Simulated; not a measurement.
## Geometry relaxation of Ge3H7ClO (part 2 of 2)

Continued. System: Ge3H7ClO. Method: RKS PBE0-D4/def2-TZVP.

Geometry of the input (Å):
```
Ge -0.9287  0.3265  0.3423
Ge -0.0016  1.2923  -1.6848
Ge -3.3306  -0.0328  0.5348
O  -0.0429  -1.1989  0.6107
Cl -0.4231  1.6426  2.0068
H  0.0376  0.2233  -2.7849
H  1.4035  1.8319  -1.4015
H  -0.9277  2.4393  -2.1168
H  -3.6127  -0.7614  1.8574
H  -3.8238  -0.8912  -0.6403
H  -4.0494  1.3226  0.5220
H  -0.2270  -1.5888  1.4698
```

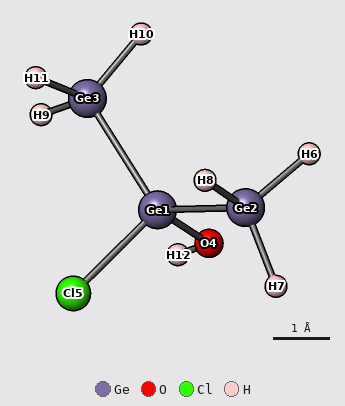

The geometry at step 12 of the log (ball-and-stick view, seen at a tilt; atoms are numbered from 1 in the order of the input).

## Trajectory as extended XYZ, continued
```
12
Properties=species:S:1:pos:R:3:forces:R:3 step=6 energy=-184214.72055
Ge   -0.9438    0.3303    0.3361    0.0102   0.0047   0.0351
Ge   -0.0009    1.2902   -1.6814    0.0130   0.0176  -0.0376
Ge   -3.3397   -0.0538    0.5354   -0.0107  -0.0113  -0.0048
O    -0.0182   -1.1647    0.6156    0.0117  -0.0121  -0.0046
Cl   -0.4737    1.6924    1.9774   -0.0005  -0.0104   0.0037
H    -0.0522    0.2577   -2.8179   -0.0020   0.0170   0.0168
H     1.4482    1.7079   -1.3998   -0.0236  -0.0109  -0.0089
H    -0.8391    2.5195   -2.0673    0.0182  -0.0221   0.0075
H    -3.6137   -0.7725    1.8653    0.0001   0.0005   0.0004
H    -3.8295   -0.9277   -0.6300   -0.0019   0.0006   0.0010
H    -4.0705    1.2951    0.5122   -0.0007  -0.0007  -0.0015
H    -0.1934   -1.5690    1.4698   -0.0139   0.0271  -0.0070
12
Properties=species:S:1:pos:R:3:forces:R:3 step=7 energy=-184214.72106
Ge   -0.9457    0.3332    0.3360   -0.0163   0.0287   0.0236
Ge   -0.0004    1.2927   -1.6840    0.0215   0.0128  -0.0134
Ge   -3.3427   -0.0605    0.5335    0.0054  -0.0095  -0.0127
O    -0.0163   -1.1576    0.6195    0.0238  -0.0274  -0.0074
Cl   -0.4839    1.6926    1.9823    0.0002  -0.0082  -0.0058
H    -0.0863    0.2703   -2.8278   -0.0033   0.0176   0.0167
H     1.4624    1.6699   -1.4117   -0.0374  -0.0107  -0.0110
H    -0.8100    2.5461   -2.0531    0.0175  -0.0292   0.0110
H    -3.6151   -0.7759    1.8655    0.0011   0.0036  -0.0004
H    -3.8291   -0.9400   -0.6292    0.0021   0.0005   0.0021
H    -4.0792    1.2853    0.5033   -0.0004   0.0005   0.0022
H    -0.1801   -1.5507    1.4811   -0.0142   0.0214  -0.0050
12
Properties=species:S:1:pos:R:3:forces:R:3 step=8 energy=-184214.72140
Ge   -0.9469    0.3373    0.3376   -0.0134   0.0320   0.0186
Ge    0.0010    1.2934   -1.6833    0.0139   0.0135  -0.0147
Ge   -3.3431   -0.0658    0.5308    0.0079  -0.0016  -0.0154
O    -0.0148   -1.1511    0.6231    0.0275  -0.0369  -0.0007
Cl   -0.4904    1.6951    1.9865   -0.0003  -0.0046  -0.0078
H    -0.1188    0.2815   -2.8337   -0.0016   0.0188   0.0199
H     1.4746    1.6404   -1.4278   -0.0444  -0.0120  -0.0052
H    -0.7898    2.5641   -2.0333    0.0188  -0.0253   0.0062
H    -3.6176   -0.7752    1.8656    0.0039   0.0023  -0.0017
H    -3.8210   -0.9530   -0.6298    0.0006   0.0021   0.0041
H    -4.0843    1.2772    0.4920   -0.0023  -0.0017   0.0004
H    -0.1753   -1.5387    1.4877   -0.0108   0.0134  -0.0038
12
Properties=species:S:1:pos:R:3:forces:R:3 step=9 energy=-184214.72132 accepted=F
Ge   -0.9429    0.3468    0.3466   -0.0467   0.0350  -0.0138
Ge   -0.0070    1.2973   -1.6820    0.0572   0.0111  -0.0288
Ge   -3.3375   -0.0740    0.5185    0.0036   0.0025   0.0155
O    -0.0095   -1.1400    0.6361    0.0235  -0.0232  -0.0007
Cl   -0.4965    1.7027    1.9990   -0.0029  -0.0067  -0.0191
H    -0.1941    0.3054   -2.8438    0.0059   0.0387   0.0484
H     1.4867    1.5735   -1.4491   -0.0644  -0.0067  -0.0244
H    -0.7463    2.6071   -2.0035    0.0217  -0.0473   0.0207
H    -3.6076   -0.7706    1.8610   -0.0110  -0.0034  -0.0013
H    -3.8005   -0.9804   -0.6334    0.0099   0.0068   0.0056
H    -4.0967    1.2589    0.4634    0.0055  -0.0062  -0.0027
H    -0.1745   -1.5214    1.5026   -0.0023  -0.0005   0.0006
12
Properties=species:S:1:pos:R:3:forces:R:3 step=10 energy=-184214.72184
Ge   -0.9440    0.3427    0.3436   -0.0075   0.0204   0.0071
Ge   -0.0023    1.2951   -1.6808    0.0122   0.0052  -0.0201
Ge   -3.3388   -0.0690    0.5261   -0.0050  -0.0006  -0.0060
O    -0.0102   -1.1452    0.6297    0.0126  -0.0196   0.0007
Cl   -0.4905    1.6997    1.9928   -0.0009  -0.0001  -0.0041
H    -0.1565    0.2913   -2.8338    0.0002   0.0137   0.0153
H     1.4798    1.6126   -1.4441   -0.0242  -0.0080  -0.0003
H    -0.7715    2.5815   -2.0169    0.0069  -0.0137   0.0068
H    -3.6179   -0.7732    1.8626    0.0036   0.0009  -0.0002
H    -3.8051   -0.9647   -0.6323    0.0019   0.0002   0.0009
H    -4.0898    1.2684    0.4764    0.0031  -0.0014   0.0003
H    -0.1796   -1.5338    1.4922   -0.0030   0.0030  -0.0005
12
Properties=species:S:1:pos:R:3:forces:R:3 step=11 energy=-184214.72190
Ge   -0.9418    0.3489    0.3481   -0.0089  -0.0137  -0.0106
Ge   -0.0061    1.2954   -1.6811    0.0038  -0.0005   0.0031
Ge   -3.3349   -0.0735    0.5204    0.0098   0.0089   0.0030
O    -0.0075   -1.1393    0.6368    0.0025  -0.0022   0.0085
Cl   -0.4925    1.7072    1.9960    0.0006   0.0047  -0.0021
H    -0.1958    0.3039   -2.8395    0.0025   0.0173   0.0157
H     1.4839    1.5784   -1.4552   -0.0129   0.0022  -0.0118
H    -0.7570    2.5987   -1.9913    0.0133  -0.0075  -0.0056
H    -3.6144   -0.7709    1.8604   -0.0061   0.0012  -0.0035
H    -3.7873   -0.9787   -0.6362   -0.0032   0.0029   0.0042
H    -4.0889    1.2619    0.4585   -0.0059  -0.0087   0.0008
H    -0.1840   -1.5266    1.4986    0.0045  -0.0044  -0.0019
12
Properties=species:S:1:pos:R:3:forces:R:3 step=12 energy=-184214.72205
Ge   -0.9418    0.3479    0.3485    0.0011  -0.0024  -0.0059
Ge   -0.0055    1.2967   -1.6795    0.0058  -0.0007  -0.0110
Ge   -3.3352   -0.0743    0.5201   -0.0023   0.0001   0.0021
O    -0.0051   -1.1387    0.6394   -0.0067   0.0040   0.0026
Cl   -0.4934    1.7078    1.9953   -0.0010   0.0052   0.0017
H    -0.2041    0.3084   -2.8387    0.0021   0.0100   0.0091
H     1.4870    1.5726   -1.4624   -0.0104  -0.0020  -0.0014
H    -0.7474    2.6047   -1.9902    0.0048  -0.0074   0.0036
H    -3.6169   -0.7710    1.8600   -0.0007  -0.0006  -0.0006
H    -3.7871   -0.9811   -0.6353   -0.0002   0.0009   0.0015
H    -4.0948    1.2578    0.4570    0.0033  -0.0023  -0.0005
H    -0.1822   -1.5255    1.5012    0.0043  -0.0047  -0.0011
12
Properties=species:S:1:pos:R:3:forces:R:3 step=13 energy=-184214.72207
Ge   -0.9423    0.3475    0.3480    0.0005  -0.0052  -0.0044
Ge   -0.0050    1.2964   -1.6797    0.0047   0.0031  -0.0091
Ge   -3.3355   -0.0752    0.5206   -0.0035   0.0009   0.0006
O    -0.0055   -1.1389    0.6393   -0.0039   0.0042   0.0032
Cl   -0.4946    1.7088    1.9941   -0.0008   0.0028  -0.0003
H    -0.2037    0.3109   -2.8408    0.0002   0.0045   0.0070
H     1.4874    1.5712   -1.4624   -0.0065  -0.0024   0.0006
H    -0.7454    2.6054   -1.9889    0.0022  -0.0044   0.0032
H    -3.6182   -0.7712    1.8606    0.0014   0.0003   0.0003
H    -3.7891   -0.9822   -0.6340    0.0016   0.0006   0.0002
H    -4.0938    1.2574    0.4567    0.0010  -0.0006   0.0001
H    -0.1806   -1.5247    1.5019    0.0031  -0.0038  -0.0013
12
Properties=species:S:1:pos:R:3:forces:R:3 step=14 energy=-184214.72210
Ge   -0.9432    0.3469    0.3469    0.0025  -0.0032  -0.0030
Ge   -0.0046    1.2963   -1.6801   -0.0001   0.0029   0.0010
Ge   -3.3363   -0.0765    0.5207    0.0004  -0.0018  -0.0006
O    -0.0044   -1.1380    0.6399   -0.0046   0.0050   0.0034
Cl   -0.4976    1.7117    1.9910   -0.0002   0.0007   0.0000
H    -0.2084    0.3151   -2.8432   -0.0006  -0.0012  -0.0010
H     1.4886    1.5643   -1.4626    0.0005  -0.0013   0.0006
H    -0.7400    2.6090   -1.9839   -0.0003  -0.0002   0.0005
H    -3.6183   -0.7710    1.8616    0.0008   0.0006   0.0004
H    -3.7895   -0.9849   -0.6329    0.0003  -0.0002  -0.0002
H    -4.0945    1.2559    0.4551   -0.0003   0.0012   0.0005
H    -0.1782   -1.5234    1.5030    0.0017  -0.0023  -0.0018
12
Properties=species:S:1:pos:R:3:forces:R:3 step=15 energy=-184214.72212
Ge   -0.9433    0.3473    0.3465    0.0033  -0.0057   0.0003
Ge   -0.0046    1.2969   -1.6802   -0.0017   0.0010   0.0042
Ge   -3.3359   -0.0787    0.5198    0.0012  -0.0009  -0.0005
O    -0.0032   -1.1363    0.6425   -0.0050   0.0070   0.0013
Cl   -0.5003    1.7152    1.9888   -0.0002   0.0003   0.0004
H    -0.2185    0.3212   -2.8459   -0.0007  -0.0029  -0.0038
H     1.4909    1.5535   -1.4659    0.0032   0.0002   0.0002
H    -0.7322    2.6155   -1.9767   -0.0005   0.0009  -0.0002
H    -3.6176   -0.7707    1.8621    0.0007   0.0001   0.0004
H    -3.7877   -0.9897   -0.6321   -0.0001  -0.0003  -0.0002
H    -4.0952    1.2530    0.4515   -0.0015   0.0014   0.0001
H    -0.1788   -1.5218    1.5052    0.0013  -0.0012  -0.0021
12
Properties=species:S:1:pos:R:3:forces:R:3 step=16 energy=-184214.72213
Ge   -0.9435    0.3480    0.3466    0.0048  -0.0044  -0.0011
Ge   -0.0044    1.2970   -1.6801   -0.0014   0.0013   0.0029
Ge   -3.3358   -0.0799    0.5192    0.0010  -0.0014   0.0003
O    -0.0018   -1.1343    0.6440   -0.0065   0.0067   0.0020
Cl   -0.5029    1.7179    1.9879   -0.0003  -0.0005   0.0001
H    -0.2259    0.3256   -2.8481   -0.0008  -0.0023  -0.0022
H     1.4929    1.5452   -1.4686    0.0023   0.0006   0.0002
H    -0.7261    2.6200   -1.9713    0.0002   0.0008  -0.0008
H    -3.6165   -0.7701    1.8626   -0.0004  -0.0003   0.0004
H    -3.7862   -0.9935   -0.6313    0.0000  -0.0002   0.0000
H    -4.0969    1.2506    0.4487   -0.0003   0.0009   0.0001
H    -0.1792   -1.5211    1.5058    0.0015  -0.0012  -0.0019
12
Properties=species:S:1:pos:R:3:forces:R:3 step=17 energy=-184214.72213
Ge   -0.9435    0.3485    0.3466    0.0023  -0.0030   0.0004
Ge   -0.0043    1.2974   -1.6800   -0.0004   0.0002   0.0005
Ge   -3.3356   -0.0805    0.5192    0.0006  -0.0003  -0.0004
O    -0.0018   -1.1336    0.6444   -0.0042   0.0052   0.0014
Cl   -0.5039    1.7189    1.9879    0.0003  -0.0004   0.0002
H    -0.2288    0.3267   -2.8482    0.0001  -0.0004  -0.0007
H     1.4938    1.5426   -1.4697    0.0005   0.0001   0.0000
H    -0.7235    2.6220   -1.9704    0.0002  -0.0003  -0.0001
H    -3.6162   -0.7701    1.8630   -0.0001   0.0000   0.0001
H    -3.7852   -0.9950   -0.6309   -0.0004   0.0000   0.0001
H    -4.0973    1.2496    0.4479   -0.0004  -0.0001   0.0001
H    -0.1802   -1.5211    1.5056    0.0014  -0.0009  -0.0015
12
Properties=species:S:1:pos:R:3:forces:R:3 step=18 energy=-184214.72213
Ge   -0.9437    0.3489    0.3466    0.0010  -0.0011  -0.0002
Ge   -0.0041    1.2975   -1.6800    0.0004  -0.0001  -0.0005
Ge   -3.3356   -0.0806    0.5193   -0.0005   0.0004   0.0002
O    -0.0019   -1.1330    0.6441   -0.0022   0.0022   0.0011
Cl   -0.5040    1.7188    1.9883   -0.0001  -0.0004  -0.0004
H    -0.2282    0.3263   -2.8480    0.0002   0.0005   0.0005
H     1.4940    1.5428   -1.4694   -0.0004  -0.0002  -0.0001
H    -0.7232    2.6220   -1.9712    0.0001  -0.0004   0.0001
H    -3.6159   -0.7702    1.8632    0.0001   0.0000   0.0001
H    -3.7857   -0.9952   -0.6305    0.0004   0.0001  -0.0001
H    -4.0976    1.2494    0.4482   -0.0001  -0.0002   0.0000
H    -0.1805   -1.5214    1.5048    0.0010  -0.0008  -0.0009
```

## Key numbers

```json
{"quantity": "outcome", "value": "converged"}
{"quantity": "total energy", "value": "−184214.7222 eV"}
{"quantity": "mean-field energy", "value": "−184214.4254 eV"}
{"quantity": "dispersion energy", "value": "−0.2968 eV"}
{"quantity": "SCF solution under orbital rotations", "value": "stable"}
{"quantity": "largest force (length of the vector) at the end", "value": "0.003 eV/Å"}
{"quantity": "dipole moment", "value": "1.74 D"}
{"quantity": "hardware", "value": "4 CPU threads and a GPU, shared host"}
{"quantity": "wall time", "value": "88 s (CPU time 1.7 min)"}
{"quantity": "peak memory", "value": "1.1 GiB"}
```

Hardware used: one NVIDIA H100 GPU, with 4 threads of AMD EPYC 7R13. The machine and GPU were shared, and the program was a development build.
